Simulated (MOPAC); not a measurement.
# PM6 run of MoH2O2F4 (SMILES [OH][Mo]([OH])([F])([F])([F])[F])

Wanted: a geometry optimisation of MoH2O2F4. 

The results are computed with MOPAC 23.2.5.

2 further runs of the same task are left out: 2 set aside as unsound or not needed.

### 1 Starting point

MoH2O2F4 has 9 atoms, charge 0, and is taken as a singlet. As SMILES, `[OH][Mo]([OH])([F])([F])([F])[F]`. All atoms were displaced at random from a relaxed shape. The run starts from this shape.

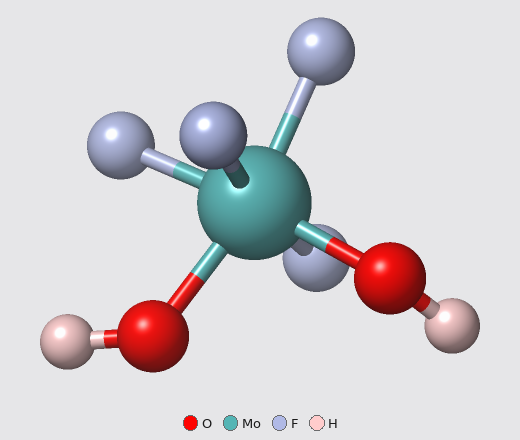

Viewed from a chosen angle; oxygen red, molybdenum teal, fluorine light blue, hydrogen pink.

### 2 A structure relaxation at PM6

Input file job.mop:

```
PM6 DISP CHARGE=0 BONDS CYCLES=300 PRECISE GNORM=0.02 AUX(PRECISION=6) T=10M THREADS=1
F4H2MoO2, PM6

O -1.676520 1 0.351427 1 -0.103010 1
Mo 0.027495 1 -0.304778 1 0.045280 1
O 0.735328 1 1.293848 1 0.606474 1
F -0.285247 1 -2.049769 1 -0.406719 1
F 0.157455 1 0.080437 1 -1.772756 1
F -0.279575 1 -0.853259 1 1.752570 1
F 1.823530 1 -0.788639 1 -0.083103 1
H -2.115757 1 0.739637 1 -0.842396 1
H 1.666694 1 1.462634 1 0.789577 1
```

Started as:

```
mopac job.mop
```

job.out:

```text
MOPAC v23.2.5
PM6 CALCULATION RESULTS

 *  PM6        - The PM6 Hamiltonian to be used
 *
 *
 *
 *                 CHARGE ON SYSTEM = 0
 *
 *
 *
 *  PRECISE    - TIGHTER CRITERIA TO BE USED
 *  THREADS=1  - MULTI-THREADING NOT USED
 *  CYCLES=    - DO A MAXIMUM OF 300 STEPS
 *  GNORM      - EXIT WHEN GRADIENT NORM DROPS BELOW 0.020
 *  AUX        - OUTPUT AUXILIARY INFORMATION
 *  DISP       - PRINT DISPERSION AND HYDROGEN BOND ENERGIES
 *  BONDS      - FINAL BOND-ORDER MATRIX TO BE PRINTED
PM6 DISP CHARGE=0 BONDS CYCLES=300 PRECISE GNORM=0.02 AUX(PRECISION=6) T=10M THREADS=1
 F4H2MoO2, PM6

   ATOM   CHEMICAL          X               Y               Z
  NUMBER   SYMBOL      (ANGSTROMS)     (ANGSTROMS)     (ANGSTROMS)

     1       O         -1.67652000  *   0.35142700  *  -0.10301000  *
     2      Mo          0.02749500  *  -0.30477800  *   0.04528000  *
     3       O          0.73532800  *   1.29384800  *   0.60647400  *
     4       F         -0.28524700  *  -2.04976900  *  -0.40671900  *
     5       F          0.15745500  *   0.08043700  *  -1.77275600  *
     6       F         -0.27957500  *  -0.85325900  *   1.75257000  *
     7       F          1.82353000  *  -0.78863900  *  -0.08310300  *
     8       H         -2.11575700  *   0.73963700  *  -0.84239600  *
     9       H          1.66669400  *   1.46263400  *   0.78957700  *

          CARTESIAN COORDINATES

    NO.       ATOM           X           Y           Z

     1         O         -1.6765      0.3514     -0.1030
     2        Mo          0.0275     -0.3048      0.0453
     3         O          0.7353      1.2938      0.6065
     4         F         -0.2852     -2.0498     -0.4067
     5         F          0.1575      0.0804     -1.7728
     6         F         -0.2796     -0.8533      1.7526
     7         F          1.8235     -0.7886     -0.0831
     8         H         -2.1158      0.7396     -0.8424
     9         H          1.6667      1.4626      0.7896

           Empirical Formula: H2 O2 Mo F4  =     9 atoms

      MOLECULAR POINT GROUP   :   C1

      RHF CALCULATION, NO. OF DOUBLY OCCUPIED LEVELS = 24

          Geometry optimization using EF

          DIAGONAL MATRIX USED AS START HESSIAN

 CYCLE:     1 TIME:   0.008 TIME LEFT: 10.00M  GRAD.:    61.567 HEAT: -352.0504
 CYCLE:     2 TIME:   0.008 TIME LEFT: 10.00M  GRAD.:    67.099 HEAT: -357.0236
 CYCLE:     3 TIME:   0.000 TIME LEFT: 10.00M  GRAD.:    64.419 HEAT: -362.7446
 CYCLE:     4 TIME:   0.008 TIME LEFT: 10.00M  GRAD.:    89.424 HEAT: -363.1045
 CYCLE:     5 TIME:   0.008 TIME LEFT: 10.00M  GRAD.:    34.274 HEAT: -366.4400
 CYCLE:     6 TIME:   0.000 TIME LEFT: 10.00M  GRAD.:    41.648 HEAT: -367.2521
 CYCLE:     7 TIME:   0.008 TIME LEFT: 10.00M  GRAD.:    25.871 HEAT: -368.4932
 CYCLE:     8 TIME:   0.000 TIME LEFT: 10.00M  GRAD.:    24.144 HEAT: -369.6720
 CYCLE:     9 TIME:   0.008 TIME LEFT: 10.00M  GRAD.:    25.267 HEAT: -370.6968
 CYCLE:    10 TIME:   0.000 TIME LEFT: 10.00M  GRAD.:    27.753 HEAT: -371.2455
 CYCLE:    11 TIME:   0.008 TIME LEFT: 10.00M  GRAD.:    11.093 HEAT: -371.7604
 CYCLE:    12 TIME:   0.000 TIME LEFT: 10.00M  GRAD.:    10.597 HEAT: -371.9889
 CYCLE:    13 TIME:   0.008 TIME LEFT: 10.00M  GRAD.:     7.724 HEAT: -372.1590
 CYCLE:    14 TIME:   0.000 TIME LEFT: 10.00M  GRAD.:     8.551 HEAT: -372.2271
 CYCLE:    15 TIME:   0.008 TIME LEFT: 10.00M  GRAD.:     6.681 HEAT: -372.3033
 CYCLE:    16 TIME:   0.000 TIME LEFT: 10.00M  GRAD.:     8.065 HEAT: -372.4025
 CYCLE:    17 TIME:   0.008 TIME LEFT: 10.00M  GRAD.:     8.087 HEAT: -372.5752
 CYCLE:    18 TIME:   0.000 TIME LEFT: 10.00M  GRAD.:     4.897 HEAT: -372.6400
 CYCLE:    19 TIME:   0.000 TIME LEFT: 10.00M  GRAD.:     3.270 HEAT: -372.6732
 CYCLE:    20 TIME:   0.008 TIME LEFT: 10.00M  GRAD.:     4.404 HEAT: -372.7027
 CYCLE:    21 TIME:   0.000 TIME LEFT: 10.00M  GRAD.:     6.526 HEAT: -372.7546
 CYCLE:    22 TIME:   0.008 TIME LEFT: 10.00M  GRAD.:     8.256 HEAT: -372.8477
 CYCLE:    23 TIME:   0.000 TIME LEFT: 10.00M  GRAD.:     5.888 HEAT: -372.9702
 CYCLE:    24 TIME:   0.008 TIME LEFT: 10.00M  GRAD.:     6.110 HEAT: -373.0655
 CYCLE:    25 TIME:   0.000 TIME LEFT: 10.00M  GRAD.:     9.291 HEAT: -373.2008
 CYCLE:    26 TIME:   0.008 TIME LEFT: 10.00M  GRAD.:     8.523 HEAT: -373.2974
 CYCLE:    27 TIME:   0.000 TIME LEFT: 10.00M  GRAD.:     6.671 HEAT: -373.3806
 CYCLE:    28 TIME:   0.008 TIME LEFT: 10.00M  GRAD.:     5.457 HEAT: -373.4193
 CYCLE:    29 TIME:   0.000 TIME LEFT: 10.00M  GRAD.:     3.080 HEAT: -373.4522
 CYCLE:    30 TIME:   0.008 TIME LEFT: 10.00M  GRAD.:     2.213 HEAT: -373.4778
 CYCLE:    31 TIME:   0.000 TIME LEFT: 10.00M  GRAD.:     1.954 HEAT: -373.4861
 CYCLE:    32 TIME:   0.008 TIME LEFT: 10.00M  GRAD.:     2.043 HEAT: -373.4975
 CYCLE:    33 TIME:   0.000 TIME LEFT: 10.00M  GRAD.:     2.206 HEAT: -373.5071
 CYCLE:    34 TIME:   0.008 TIME LEFT: 10.00M  GRAD.:     1.527 HEAT: -373.5236
 CYCLE:    35 TIME:   0.008 TIME LEFT: 10.00M  GRAD.:     1.089 HEAT: -373.5278
 CYCLE:    36 TIME:   0.000 TIME LEFT: 10.00M  GRAD.:     1.247 HEAT: -373.5309
 CYCLE:    37 TIME:   0.000 TIME LEFT: 10.00M  GRAD.:     1.066 HEAT: -373.5325
 CYCLE:    38 TIME:   0.008 TIME LEFT: 10.00M  GRAD.:     1.875 HEAT: -373.5479
 CYCLE:    39 TIME:   0.008 TIME LEFT: 10.00M  GRAD.:     1.345 HEAT: -373.5528
 CYCLE:    40 TIME:   0.000 TIME LEFT: 10.00M  GRAD.:     1.226 HEAT: -373.5568
 CYCLE:    41 TIME:   0.008 TIME LEFT: 10.00M  GRAD.:     0.960 HEAT: -373.5585
 CYCLE:    42 TIME:   0.000 TIME LEFT: 10.00M  GRAD.:     0.843 HEAT: -373.5630
 CYCLE:    43 TIME:   0.008 TIME LEFT: 10.00M  GRAD.:     0.927 HEAT: -373.5679
 CYCLE:    44 TIME:   0.000 TIME LEFT: 10.00M  GRAD.:     0.799 HEAT: -373.5748
 CYCLE:    45 TIME:   0.008 TIME LEFT: 10.00M  GRAD.:     0.379 HEAT: -373.5763
 CYCLE:    46 TIME:   0.000 TIME LEFT: 10.00M  GRAD.:     0.223 HEAT: -373.5767
 CYCLE:    47 TIME:   0.008 TIME LEFT: 10.00M  GRAD.:     0.183 HEAT: -373.5768
 CYCLE:    48 TIME:   0.000 TIME LEFT: 10.00M  GRAD.:     0.167 HEAT: -373.5769
 CYCLE:    49 TIME:   0.008 TIME LEFT: 10.00M  GRAD.:     0.142 HEAT: -373.5769
 CYCLE:    50 TIME:   0.000 TIME LEFT: 10.00M  GRAD.:     0.204 HEAT: -373.5770
 CYCLE:    51 TIME:   0.008 TIME LEFT: 10.00M  GRAD.:     0.149 HEAT: -373.5771
 CYCLE:    52 TIME:   0.000 TIME LEFT: 10.00M  GRAD.:     0.082 HEAT: -373.5771
 CYCLE:    53 TIME:   0.008 TIME LEFT: 10.00M  GRAD.:     0.056 HEAT: -373.5772
 CYCLE:    54 TIME:   0.000 TIME LEFT: 10.00M  GRAD.:     0.074 HEAT: -373.5772
 CYCLE:    55 TIME:   0.008 TIME LEFT: 10.00M  GRAD.:     0.078 HEAT: -373.5772
 CYCLE:    56 TIME:   0.000 TIME LEFT: 10.00M  GRAD.:     0.102 HEAT: -373.5773
 CYCLE:    57 TIME:   0.008 TIME LEFT: 10.00M  GRAD.:     0.125 HEAT: -373.5774
 CYCLE:    58 TIME:   0.000 TIME LEFT: 10.00M  GRAD.:     0.080 HEAT: -373.5774
 CYCLE:    59 TIME:   0.008 TIME LEFT: 10.00M  GRAD.:     0.046 HEAT: -373.5774
 CYCLE:    60 TIME:   0.000 TIME LEFT: 10.00M  GRAD.:     0.012 HEAT: -373.5774

     GRADIENT =  0.01202 IS LESS THAN CUTOFF =  0.02000

 -------------------------------------------------------------------------------
 PM6 DISP CHARGE=0 BONDS CYCLES=300 PRECISE GNORM=0.02 AUX(PRECISION=6) T=10M THREADS=1
 F4H2MoO2, PM6

     GEOMETRY OPTIMISED USING EIGENVECTOR FOLLOWING (EF).
     SCF FIELD WAS ACHIEVED

                              PM6 CALCULATION

          FINAL HEAT OF FORMATION =       -373.57744 KCAL/MOL =   -1563.04801 KJ/MOL

          TOTAL ENERGY            =     -62113.64571 KCAL/MOL = ELECTRONIC ENERGY + CORE-CORE REPULSION
          ENERGY OF ATOMS         =      61740.06827 KCAL/MOL
                              SUM =       -373.57744 KCAL/MOL
          DISPERSION ENERGY       =          0.00000 KCAL/MOL
                              SUM =       -373.57744 KCAL/MOL = FINAL HEAT OF FORMATION

          TOTAL ENERGY            =      -2693.50261 EV
          ELECTRONIC ENERGY       =      -7850.53539 EV
          CORE-CORE REPULSION     =       5157.03278 EV
          COSMO AREA              =        126.74 SQUARE ANGSTROMS
          COSMO VOLUME            =        116.78 CUBIC ANGSTROMS

          GRADIENT NORM           =          0.01202          =       0.00401 PER ATOM
          IONIZATION POTENTIAL    =         13.292215 EV
          HOMO LUMO ENERGIES (EV) =        -13.292 -1.655
          NO. OF FILLED LEVELS    =         24
          MOLECULAR WEIGHT        =        205.9482         POINT GROUP:  Cs

          MOLECULAR DIMENSIONS (Angstroms)

            Atom       Atom       Distance
            H     9    F     4     4.56209
            H     8    F     7     4.54053
            F     5    F     6     3.66976

          SCF CALCULATIONS        =         62

          WALL-CLOCK TIME         =      0.250 SECONDS
          COMPUTATION TIME        =      0.178 SECONDS

   ATOM   CHEMICAL          X               Y               Z
  NUMBER   SYMBOL      (ANGSTROMS)     (ANGSTROMS)     (ANGSTROMS)

     1       O         -1.68803422  *   0.09858635  *  -0.15429357  *
     2      Mo          0.07902458  *  -0.30568709  *  -0.00297168  *
     3       O          0.88812680  *   1.23028195  *   0.54014301  *
     4       F         -0.30917910  *  -2.03361307  *  -0.53701482  *
     5       F          0.22692396  *   0.40430295  *  -1.70809823  *
     6       F         -0.29389173  *  -0.56022117  *   1.79412398  *
     7       F          1.73109297  *  -1.13754730  *   0.01403529  *
     8       H         -2.60751314  *   0.24778673  *  -0.24980610  *
     9       H          1.35857581  *   1.99031533  *   0.81918133  *

                             CARTESIAN COORDINATES

   1    O       -1.688034220     0.098586355    -0.154293566
   2   Mo        0.079024578    -0.305687086    -0.002971683
   3    O        0.888126804     1.230281952     0.540143007
   4    F       -0.309179095    -2.033613070    -0.537014819
   5    F        0.226923962     0.404302948    -1.708098228
   6    F       -0.293891731    -0.560221166     1.794123983
   7    F        1.731092973    -1.137547301     0.014035293
   8    H       -2.607513145     0.247786729    -0.249806098
   9    H        1.358575806     1.990315328     0.819181327

           Empirical Formula: H2 O2 Mo F4  =     9 atoms

      MOLECULAR POINT GROUP   :   Cs

                  EIGENVALUES
 -40.66428 -39.82963 -39.07229 -38.92508 -31.57245 -30.86799 -21.13783 -20.29591
 -19.01909 -18.96313 -18.66778 -16.40797 -15.45499 -14.46172 -14.41891 -14.20039
 -13.98613 -13.98398 -13.94071 -13.89055 -13.76451 -13.45506 -13.31767 -13.29222
  -1.65484  -0.40105  -0.33117   0.10619   1.42239   2.01745   4.08586   4.55774
   4.59039   5.09907   5.37012

              NET ATOMIC CHARGES AND DIPOLE CONTRIBUTIONS

  ATOM NO.   TYPE          CHARGE      No. of ELECS.   s-Pop       p-Pop       d-Pop
    1          O          -0.442595        6.4426     1.60595     4.83665
    2         Mo           1.804007        4.1960     0.15814     0.55303     3.48483
    3          O          -0.442593        6.4426     1.60595     4.83664
    4          F          -0.411403        7.4114     1.92707     5.48433
    5          F          -0.411285        7.4113     1.92792     5.48337
    6          F          -0.411279        7.4113     1.92792     5.48336
    7          F          -0.411397        7.4114     1.92707     5.48433
    8          H           0.363272        0.6367     0.63673
    9          H           0.363273        0.6367     0.63673
 DIPOLE           X         Y         Z       TOTAL
 POINT-CHG.    -2.471     5.006     1.011     5.673
 HYBRID         0.437    -0.885    -0.179     1.003
 SUM           -2.035     4.121     0.832     4.670

          ATOMIC ORBITAL ELECTRON POPULATIONS

     Atom    s        px        py        pz      x^2-y^2     xz        z^2       yz        xy
    1  O   1.60595   1.40174   1.72295   1.71195
    2 Mo   0.15814   0.20750   0.19249   0.15304   0.69332   0.71611   0.67387   0.69461   0.70691
    3  O   1.60595   1.65173   1.50051   1.68441
    4  F   1.92707   1.86544   1.79915   1.81974
    5  F   1.92792   1.85145   1.85255   1.77937
    6  F   1.92792   1.85512   1.83880   1.78944
    7  F   1.92707   1.79937   1.85794   1.82702
    8  H   0.63673
    9  H   0.63673

          BONDING CONTRIBUTION OF EACH M.O.

  0.4148  0.3725  0.2671  0.2756  1.2618  1.3327  1.6103  1.4832  1.1450  1.1766
  1.1582  0.8376  0.6985  0.4324  0.5490  0.3400  0.3283  0.2948  0.3376  0.3780
  0.3975  0.4673  0.5199  0.5197 -0.6100 -2.1608 -2.2093 -2.2085 -1.6340 -1.9330
 -1.2004 -0.5487 -1.1412 -1.2608 -1.6913

            (VALENCIES)   BOND ORDERS

     1  O     (2.411)     2 Mo 1.265     8  H 0.856     7  F 0.087     3  O 0.063     6  F 0.050     5  F 0.050
                          4  F 0.038

     2 Mo     (5.814)     1  O 1.265     3  O 1.265     4  F 0.821     7  F 0.821     6  F 0.817     5  F 0.817

     3  O     (2.411)     2 Mo 1.265     9  H 0.856     4  F 0.087     1  O 0.063     6  F 0.050     5  F 0.050
                          7  F 0.038

     4  F     (1.057)     2 Mo 0.821     3  O 0.087     1  O 0.038     7  F 0.037     6  F 0.034     5  F 0.034

     5  F     (1.056)     2 Mo 0.817     6  F 0.069     3  O 0.050     1  O 0.050     4  F 0.034     7  F 0.034

     6  F     (1.056)     2 Mo 0.817     5  F 0.069     3  O 0.050     1  O 0.050     4  F 0.034     7  F 0.034

     7  F     (1.057)     2 Mo 0.821     1  O 0.087     3  O 0.038     4  F 0.037     5  F 0.034     6  F 0.034

     8  H     (0.868)     1  O 0.856

     9  H     (0.868)     3  O 0.856

 *                    *
 * JOB ENDED NORMALLY *
 *                    *

 TOTAL JOB TIME:             0.25 SECONDS

 == MOPAC DONE ==
```

Run time: 0.26 s. Hardware: 1 thread of Arm Neoverse V2, shared host.

The path in brief:

```
step  energy from the first frame kept (eV)  largest force (eV/Å)
   0                                 0.0000                1.3584
   3                                -0.4794                2.8821
   6                                -0.7130                0.7900
   9                                -0.8324                0.7632
  12                                -0.8720                0.1675
  15                                -0.8825                0.1856
  18                                -0.8943                0.0803
  21                                -0.9019                0.1895
  24                                -0.9172                0.2102
  27                                -0.9266                0.1559
  30                                -0.9295                0.0542
  33                                -0.9312                0.0344
  36                                -0.9316                0.0273
  39                                -0.9326                0.0280
  42                                -0.9331                0.0195
  45                                -0.9335                0.0054
  48                                -0.9335                0.0032
  51                                -0.9335                0.0023
  54                                -0.9335                0.0022
  57                                -0.9335                0.0016
  59                                -0.9335                0.0002
```

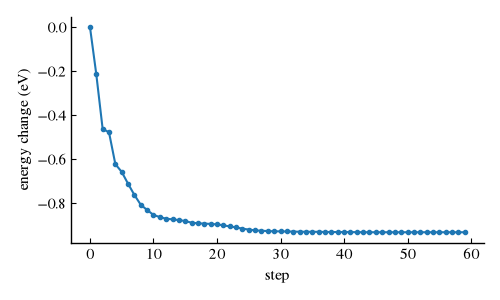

Energy along the run.

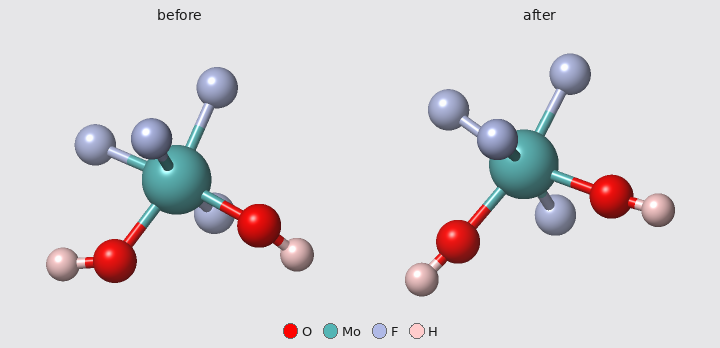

Before and after, at one scale.

After the run. Bond lengths: O1–Mo2 1.819 Å, Mo2–O3 1.819 Å, Mo2–F4 1.850 Å, Mo2–F5 1.853 Å, Mo2–F6 1.853 Å, Mo2–F7 1.850 Å, O1–H8 0.936 Å, O3–H9 0.936 Å. Some angles: O1–Mo2–O3 105.6°, O1–Mo2–F4 88.8°, O1–Mo2–F5 85.2°, O1–Mo2–F6 85.2°, O1–Mo2–F7 165.5°, O3–Mo2–F4 165.5°, O3–Mo2–F5 85.2°, O3–Mo2–F6 85.2°, O3–Mo2–F7 88.8°, F4–Mo2–F5 96.3°.

### 3 Outcome

Level: PM6.

| quantity | value |
| --- | --- |
| total energy at the end | -98.98440 Eh |
| dipole moment | 4.67 D |
| HOMO energy | -13.29 eV |
| LUMO energy | -1.66 eV |
| HOMO–LUMO gap | 11.64 eV |
| heat of formation | -373.6 kcal/mol |

At the final geometry: Bond lengths: O1–Mo2 1.819 Å, Mo2–O3 1.819 Å, Mo2–F4 1.850 Å, Mo2–F5 1.853 Å, Mo2–F6 1.853 Å, Mo2–F7 1.850 Å, O1–H8 0.936 Å, O3–H9 0.936 Å. Some angles: O1–Mo2–O3 105.6°, O1–Mo2–F4 88.8°, O1–Mo2–F5 85.2°, O1–Mo2–F6 85.2°, O1–Mo2–F7 165.5°, O3–Mo2–F4 165.5°, O3–Mo2–F5 85.2°, O3–Mo2–F6 85.2°, O3–Mo2–F7 88.8°, F4–Mo2–F5 96.3°. The optimisation took 59 steps and changed the energy by -0.933 eV.
